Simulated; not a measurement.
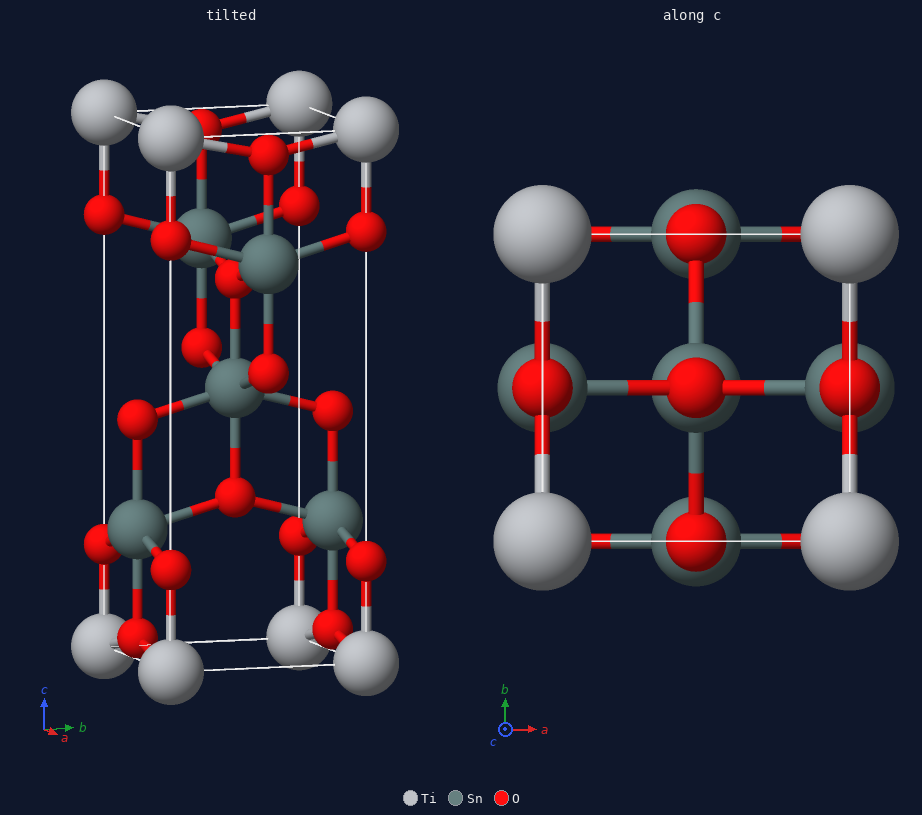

Shown here is a ball-and-stick view of the crystal, taken slightly off an axis and along the c axis. The edges of the conventional unit cell are marked.

TiSn₃O₈, space group P-4m2 (No. 115), a = 3.971 Å, b = 3.971 Å, c = 10.361 Å, α = 90.00°, β = 90.00°, γ = 90.00°. The structure comes from a structure type filled with these elements by a generator (whether the compound takes this form wasn't checked). Earlier steps of the study, as a rule a relaxation of our own, may have changed the cell and positions, so they can lie some per cent off the listed ones. It was run through an electronic-structure code as a DFT input.

This one geometry was computed with an electronic-structure code (DFT, plane waves, PAW) at three levels of theory: PBE+U (U_eff = 4.00 eV on Ti d), r2SCAN and PBE.

Question: Which level gives the highest pressure at this volume, and what does that say about its equilibrium volume?

Answer: Highest: PBE+U (U_eff = 4.00 eV on Ti d) (0.5 GPa), which points to the largest equilibrium volume. Lowest, with the smallest volume: r2SCAN (-6.2 GPa). Levels within 0.5 GPa of each other can't be told apart.

Question: How does the band gap change with the level of theory?

Answer: PBE+U (U_eff = 4.00 eV on Ti d): a gap of 1.77 eV, indirect; PBE: a gap of 1.79 eV, indirect; r2SCAN: a gap of 2.32 eV, indirect.

Question: Collect the results in a table.

Answer:
| level | cutoff (eV) | k-mesh of the run's cell | gap (eV) | pressure (GPa) |
| --- | --- | --- | --- | --- |
| PBE+U (U_eff = 4.00 eV on Ti d) | 420 | 8×8×4 | 1.77 | 0.5 |
| r2SCAN | 500 | 8×8×4 | 2.32 | -6.2 |
| PBE | 420 | 8×8×4 | 1.79 | 0.0 |

Gaps are taken on the k-mesh, the band path or extra points of each run.

Wall-clock times with 12 atoms in the input: PBE+U single point, 82 s; PBE single point, 1.7 min; r2SCAN single point, 1.7 min. They ran on 4 threads of Intel Xeon at 2.7 GHz. Launch command: `dft run input.yaml --threads 4 --pin off --max-ram 8192MiB --backend cpu --events-out ev --progress --plain --runs-dir out`. The times give a sense of scale, and aren't a controlled comparison. The hosts were shared with other jobs. The program was a development build.
